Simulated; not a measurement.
AlH₅O₂S

```yaml
atoms:
  - { symbol: Al, position_ang: [-0.5388, -0.2806, 0.4067] }
  - { symbol: S, position_ang: [1.4562, 0.8215, -0.7812] }
  - { symbol: O, position_ang: [-0.5896, -1.7334, -0.5002] }
  - { symbol: O, position_ang: [-1.6100, 0.9767, -0.0401] }
  - { symbol: H, position_ang: [1.4302, 1.9268, -0.0179] }
  - { symbol: H, position_ang: [-0.0049, -0.2869, 1.9000] }
  - { symbol: H, position_ang: [2.4741, 0.2828, -0.0883] }
  - { symbol: H, position_ang: [-0.4036, -2.5825, -0.1050] }
  - { symbol: H, position_ang: [-2.2136, 0.8755, -0.7740] }
```

The product side of a reaction path; geometry: PBE0-D4/def2-TZVP.

These are results of RKS PBE0-D4/def2-TZVPP, not measurements.

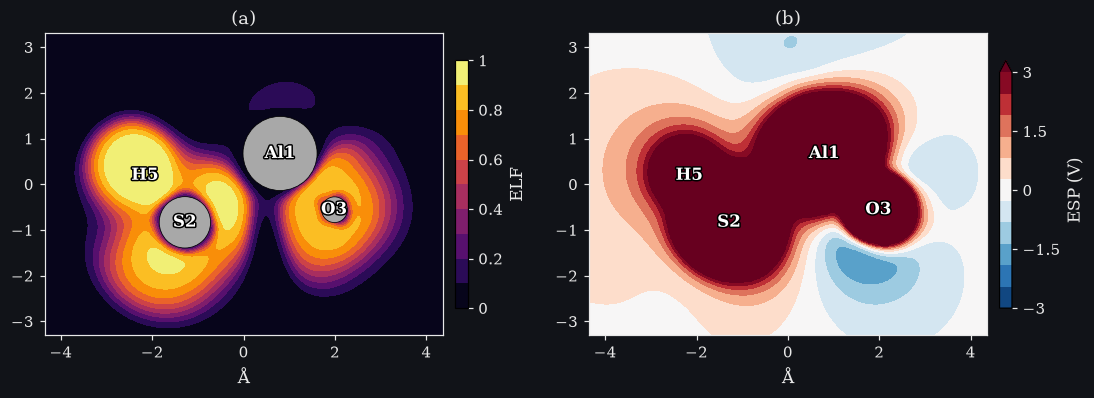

Figure 1. (a) electron localisation function; (b) electrostatic potential on the plane of atoms S2, Al1 and O3. Grey discs cover the atomic cores in the ELF map.

Question: What does the map show?

Answer: Atoms in the plane: Al, S, O and H. Al–O (1.71 Å): the ELF peaks at about 0.85 in the valence shell of O, 0.6 Å from its nucleus, and is about 0.45 at the midpoint. Al–S (2.57 Å): the ELF peaks at about 0.95 in the valence shell of S, 1.0 Å from its nucleus, and is about 0.90 at the midpoint. S–H (1.34 Å): the ELF climbs to about 1 towards the hydrogen, as it does in any bond to H. The ELF also peaks beside S2 and O3, away from the bonds: lone-pair regions. In this plane, outside the dense part of the molecule, the potential is most negative (−1.9 V) near O3.

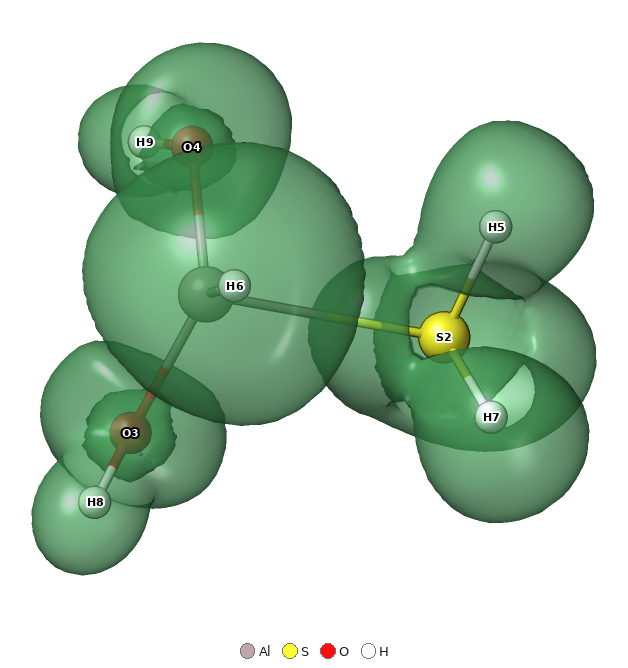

Figure 2. Isosurface of the ELF at 0.75 (green), seen at a tilt. Only the valence region is drawn (cores and ρ < 0.01 e/Å³ removed).

Question: Identify the bonds, lone pairs and shells in this picture.

Answer: The surface consists of one region around a hydrogen nucleus, two joined regions spread over several atoms (H, O), in which their bonds and any lone pairs are merged and one joined region spread over several atoms (H, S), in which their bonds and any lone pairs are merged.

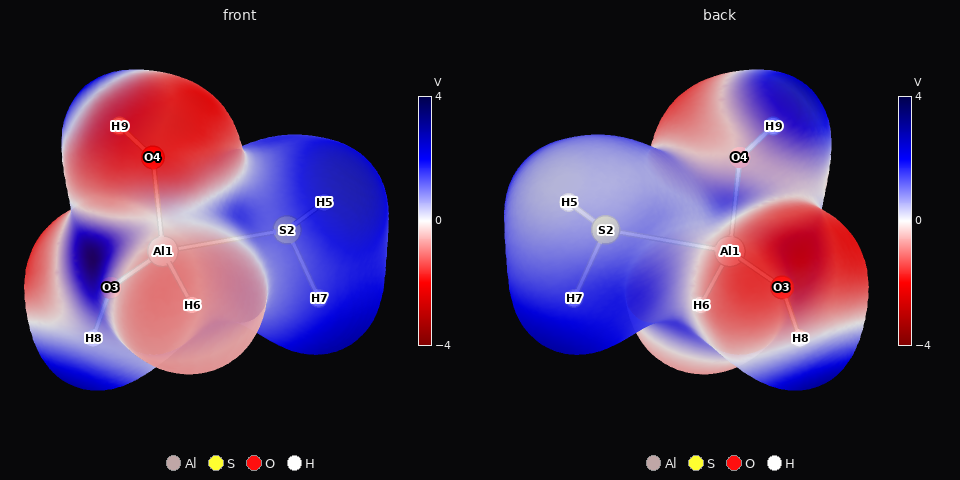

Figure 3. The molecular electrostatic potential painted on the density surface at 0.004 e/bohr³, seen from the front and from behind; the colour scale runs from red (negative) to blue (positive).

Question: Describe the electrostatic potential map.

Answer: The most negative region (about −2.1 V, or −48 kcal/mol for a unit charge) lies over O3 and O4, the most positive (about +2.9 V, or +67 kcal/mol for a unit charge) over Al1 and H8.

The PBE0-D4/def2-TZVPP run behind this (9 atoms in its input) took 1.9 s of wall time on 4 threads of Arm Neoverse V2. The command was `dft run in.yaml --threads 4 --pin off --events-out ev --progress --plain --max-ram 9574MiB`. The host was shared with other jobs. The program was a development build.
